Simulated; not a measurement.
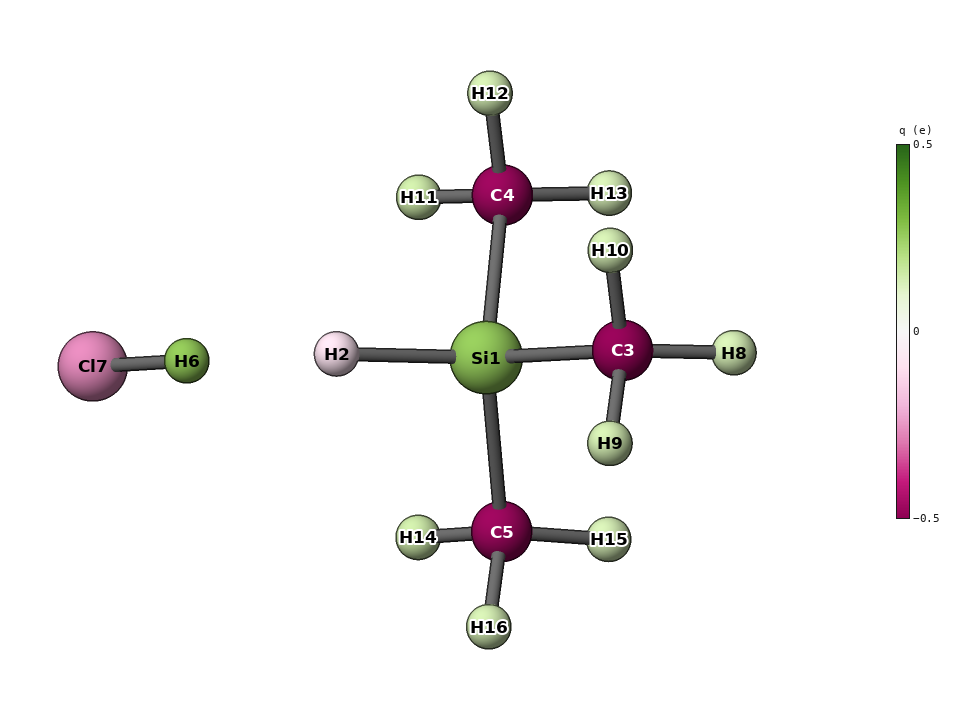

Atoms are coloured by their Mulliken charges. The geometry was computed by an optimisation with PBE0-D4/def2-TZVP. Properties computed with RKS PBE0-D4/def2-TZVP.

List the Mulliken charges.

| atom | value (e) |
| --- | --- |
| Si1 | 0.26 |
| H2 | −0.08 |
| C3 | −0.48 |
| C4 | −0.47 |
| C5 | −0.47 |
| H6 | 0.26 |
| Cl7 | −0.27 |
| H8 | 0.13 |
| H9 | 0.14 |
| H10 | 0.14 |
| H11 | 0.15 |
| H12 | 0.14 |
| H13 | 0.13 |
| H14 | 0.15 |
| H15 | 0.13 |
| H16 | 0.14 |

Mulliken values depend strongly on the basis set and can even reverse the polarity of a bond.

Timing: the PBE0-D4/def2-TZVP run behind this (16 atoms in its input) took 52 s of wall time on 8 threads of Intel Xeon at 2.7 GHz. The host was shared, so the time is rough. The program was a development build.
